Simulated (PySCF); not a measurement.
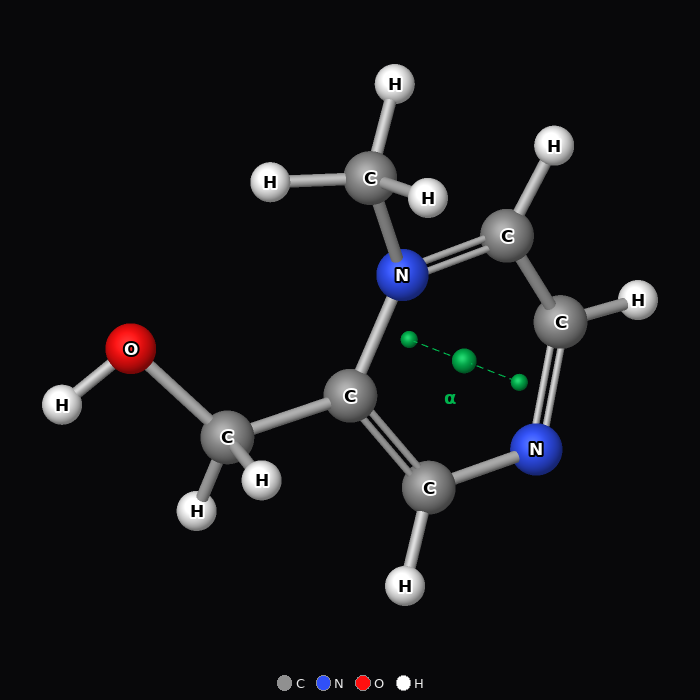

The small points mark where nucleus-independent chemical shifts (NICS) were computed: at the centre of each lettered ring and 1 Å above and below it. The species has charge +1 and is a spin singlet. Geometry: a frame of a GFN2-xTB molecular-dynamics simulation, not a minimum. Method: GIAO PBE0/pcSseg-1 NMR shielding, non-relativistic, gas phase (PySCF 2.14.0).

Give NICS(0), NICS(1) and the out-of-plane component NICS(1)zz for each ring (means of the two sides).

```
ring  members  NICS(0)  NICS(1)  NICS(1)zz
   α     C4N2     −7.3    −10.6      −25.9
```

Values in ppm.

Question. What do the values say about the ring currents?

Answer. Ring α: diatropic, as in an aromatic ring. NICS is one index among several.

Timing: the PBE0/pcSseg-1 NMR shielding run behind this (18 atoms in its input) took 27 s on one thread of Arm Neoverse V1, with a peak memory of 1 GiB. The host was shared with other jobs, which can slow a run.
